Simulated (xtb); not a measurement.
**Geometry relaxation, with input and output: AlBH4S (part 1 of 2)**

The run: geometry relaxation of AlBH4S. Method and program: GFN2-xTB (xtb 6.7.1 later snapshot).

The geometry comes from this level: GFN2-xTB.

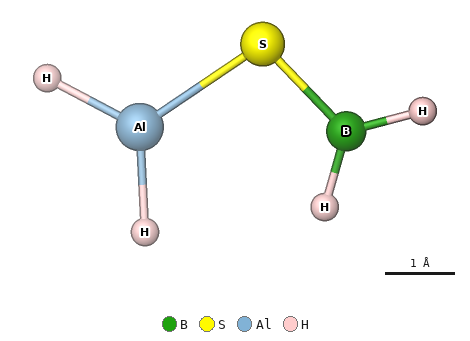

*The structure as given in the input (ball-and-stick view, seen on its broad side). Sticks mark near contacts.*

Bond lengths as drawn: Al–H 1.54 Å, Al–S 2.21 Å, B–H 1.17 to 1.18 Å and B–S 1.77 Å.

### Results in brief

```json
{"quantity": "outcome", "value": "converged"}
{"quantity": "electrons treated", "value": "16"}
{"quantity": "total energy", "value": "−7.632136 hartree"}
{"quantity": "dispersion energy", "value": "−0.003763 hartree"}
{"quantity": "basis functions", "value": "28"}
{"quantity": "HOMO", "value": "−10.92 eV"}
{"quantity": "LUMO", "value": "−7.34 eV"}
{"quantity": "dipole moment", "value": "1.37 D"}
{"quantity": "hardware", "value": "1 thread of Arm Neoverse V2, 24 GiB of memory available, shared host"}
{"quantity": "peak memory", "value": "0.078 GiB"}
```

### Input (geom.xyz)
```
7

B     -1.40995000     0.52941000    -0.33544000
S     -0.11506000     1.19223000     0.66758000
Al     1.37569000    -0.41900000     0.38773000
H     -1.26261000    -0.49173000    -0.90525000
H     -2.40281000     1.13679000    -0.41182000
H      1.16058000    -1.53768000    -0.64651000
H      2.65417000    -0.41002000     1.24372000
```

Launch command:
```bash
xtb -o tight --gfn 2 -c 0 -- geom.xyz | tee geom.out
```

### Output
```
* xtb version 6.7.1
   ID    Z sym.   atoms
    1    5 B      1
    2   16 S      2
    3   13 Al     3
    4    1 H      4-7

           -------------------------------------------------
          |                Calculation Setup                |
           -------------------------------------------------

          program call               : xtb -o tight --gfn 2 -c 0 -- geom.xyz
          coordinate file            : geom.xyz
          omp threads                :                     1

           -------------------------------------------------
          |                 G F N 2 - x T B                 |
           -------------------------------------------------

      * Hamiltonian:
        H0-scaling (s, p, d)           1.850000    2.230000    2.230000
        zeta-weighting                 0.500000
      * Dispersion:
        s8                             2.700000
        a1                             0.520000
        a2                             5.000000
        s9                             5.000000
      * Repulsion:
        kExp                           1.500000    1.000000
        rExp                           1.000000
      * Coulomb:
        alpha                          2.000000
        third order                    shell-resolved
        anisotropic                    true
        a3                             3.000000
        a5                             4.000000
        cn-shift                       1.200000
        cn-exp                         4.000000
        max-rad                        5.000000

          ...................................................
          :                      SETUP                      :
          :.................................................:
          :  # basis functions                  28          :
          :  # atomic orbitals                  26          :
          :  # shells                           12          :
          :  # electrons                        16          :
          :  max. iterations                   250          :
          :  Hamiltonian                  GFN2-xTB          :
          :  restarted?                      false          :
          :  GBSA solvation                  false          :
          :  PC potential                    false          :
          :  electronic temp.          300.0000000     K    :
          :  accuracy                    1.0000000          :
          :  -> integral cutoff          0.2500000E+02      :
          :  -> integral neglect         0.1000000E-07      :
          :  -> SCF convergence          0.1000000E-05 Eh   :
          :  -> wf. convergence          0.1000000E-03 e    :
          :  Broyden damping             0.4000000          :
          :  net charge                          0          :
          :  unpaired electrons                  0          :
          ...................................................

 iter      E             dE          RMSdq      gap      omega  full diag
   1     -7.3993969 -0.739940E+01  0.192E+01    3.89       0.0  T
   2     -7.5474200 -0.148023E+00  0.117E+01    2.21       1.0  T
   3     -7.4807647  0.666553E-01  0.113E+01    3.24       1.0  T
   4     -7.6725764 -0.191812E+00  0.388E+00    4.10       1.0  T
   5     -7.6873489 -0.147726E-01  0.195E+00    3.74       1.0  T
   6     -7.6893573 -0.200838E-02  0.792E-01    3.68       1.0  T
   7     -7.6902457 -0.888428E-03  0.208E-01    3.58       1.0  T
   8     -7.6902516 -0.592206E-05  0.800E-02    3.59       1.0  T
   9     -7.6902636 -0.119458E-04  0.409E-02    3.57       1.0  T
  10     -7.6902688 -0.519594E-05  0.152E-02    3.58       2.5  T
  11     -7.6902695 -0.663209E-06  0.330E-03    3.58      11.5  T
  12     -7.6902695 -0.110433E-07  0.128E-03    3.58      29.4  T
  13     -7.6902695 -0.283600E-09  0.598E-04    3.58      63.2  T
  14     -7.6902695 -0.125404E-08  0.889E-05    3.58     425.2  T

   *** convergence criteria satisfied after 14 iterations ***

         #    Occupation            Energy/Eh            Energy/eV
      -------------------------------------------------------------
         1        2.0000           -0.7101129             -19.3232
         2        2.0000           -0.5251097             -14.2890
         3        2.0000           -0.5230188             -14.2321
         4        2.0000           -0.4607304             -12.5371
         5        2.0000           -0.4450860             -12.1114
         6        2.0000           -0.4255514             -11.5798
         7        2.0000           -0.4180346             -11.3753
         8        2.0000           -0.4013254             -10.9206 (HOMO)
         9                         -0.2699058              -7.3445 (LUMO)
        10                         -0.2386879              -6.4950
        11                         -0.2209603              -6.0126
        12                         -0.1916384              -5.2147
        13                         -0.1604477              -4.3660
       ...                                ...                  ...
        26                          1.0883433              29.6153
      -------------------------------------------------------------
                  HL-Gap            0.1314196 Eh            3.5761 eV
             Fermi-level           -0.3356156 Eh           -9.1326 eV

 SCC (total)                   0 d,  0 h,  0 min,  0.003 sec
 SCC setup                      ...        0 min,  0.000 sec (  1.559%)
 Dispersion                     ...        0 min,  0.000 sec (  0.678%)
 classical contributions        ...        0 min,  0.000 sec (  0.145%)
 integral evaluation            ...        0 min,  0.000 sec ( 12.833%)
 iterations                     ...        0 min,  0.002 sec ( 62.671%)
 molecular gradient             ...        0 min,  0.001 sec ( 20.362%)
 printout                       ...        0 min,  0.000 sec (  1.457%)

         :::::::::::::::::::::::::::::::::::::::::::::::::::::
         ::                     SUMMARY                     ::
         :::::::::::::::::::::::::::::::::::::::::::::::::::::
         :: total energy              -7.632135855673 Eh    ::
         :: gradient norm              0.000425486811 Eh/a0 ::
         :: HOMO-LUMO gap              3.576110274382 eV    ::
         ::.................................................::
         :: SCC energy                -7.690269257846 Eh    ::
         :: -> isotropic ES            0.049241604767 Eh    ::
         :: -> anisotropic ES          0.005376556460 Eh    ::
         :: -> anisotropic XC         -0.006376096294 Eh    ::
         :: -> dispersion             -0.003763406567 Eh    ::
         :: repulsion energy           0.058133402174 Eh    ::
         :: add. restraining           0.000000000000 Eh    ::
         :: total charge               0.000000000000 e     ::
         :::::::::::::::::::::::::::::::::::::::::::::::::::::

      -----------------------------------------------------------
     |                   =====================                   |
     |                        A N C O P T                        |
     |                   =====================                   |
     |               Approximate Normal Coordinate               |
     |                Rational Function Optimizer                |
      -----------------------------------------------------------

          ...................................................
          :                      SETUP                      :
          :.................................................:
          :   optimization level             tight          :
          :   max. optcycles                   200          :
          :   ANC micro-cycles                  20          :
          :   degrees of freedom                15          :
          :.................................................:
          :   RF solver                   davidson          :
          :   write xtbopt.log                true          :
          :   linear?                        false          :
          :   energy convergence         0.1000000E-05 Eh   :
          :   grad. convergence          0.8000000E-03 Eh/α :
          :   maximum RF displ.          1.0000000          :
          :   Hlow (freq-cutoff)         0.1000000E-01      :
          :   Hmax (freq-cutoff)         5.0000000          :
          :   S6 in model hess.         20.0000000          :
          ...................................................

generating ANC from exact Hessian ...
Using Lindh-Hessian (1995)
 Shifting diagonal of input Hessian by    1.0280795828609803E-002
 Lowest  eigenvalues of input Hessian
    0.010000    0.010219    0.000000    0.000000    0.000000    0.000000
    0.000000    0.000000    0.011023    0.011301    0.012127    0.014042
    0.021484    0.056274    0.100212    0.140645    0.326753    0.362415
 Highest eigenvalues
    0.140645    0.326753    0.362415    0.457223    0.883061    1.095359

........................................................................
.............................. CYCLE    1 ..............................
........................................................................

 iter      E             dE          RMSdq      gap      omega  full diag
   1     -7.6902695 -0.769027E+01  0.333E-05    3.58       0.0  T
   2     -7.6902695 -0.491163E-12  0.182E-05    3.58    2076.4  T
   3     -7.6902695  0.154543E-12  0.109E-05    3.58    3477.3  T
     SCC iter.                  ...        0 min,  0.001 sec
     gradient                   ...        0 min,  0.001 sec
 * total energy  :    -7.6321359 Eh     change       -0.1777600E-10 Eh
   gradient norm :     0.0004250 Eh/α   predicted     0.0000000E+00 (-100.00%)
   displ. norm   :     0.0199594 α      lambda       -0.2387495E-05
   maximum displ.:     0.0144460 α      in ANC's #5, #1, #3, ...

   *** GEOMETRY OPTIMIZATION CONVERGED AFTER 1 ITERATIONS ***

------------------------------------------------------------------------
 total energy gain   :        -0.0000000 Eh       -0.0000 kcal/mol
 total RMSD          :         0.0000000 a0        0.0000 Å
 total power (kW/mol):        -0.0000000 (step)   -0.0000 (real)
------------------------------------------------------------------------

 ANCopt (total)                0 d,  0 h,  0 min,  0.002 sec
 optimizer setup                ...        0 min,  0.000 sec (  2.549%)
 model hessian                  ...        0 min,  0.000 sec (  4.190%)
 ANC generation                 ...        0 min,  0.000 sec (  2.834%)
 coordinate transformation      ...        0 min,  0.000 sec (  0.449%)
 single point calculation       ...        0 min,  0.002 sec ( 81.005%)
 optimization log               ...        0 min,  0.000 sec (  2.234%)
 hessian update                 ...        0 min,  0.000 sec (  0.040%)
 rational function              ...        0 min,  0.000 sec (  4.575%)

================
 final structure:
================
```

Run time: the xtb run behind this (7 atoms in its input) took 0.03 s (wall time) on one thread of Arm Neoverse V2. The machine was shared with other jobs.
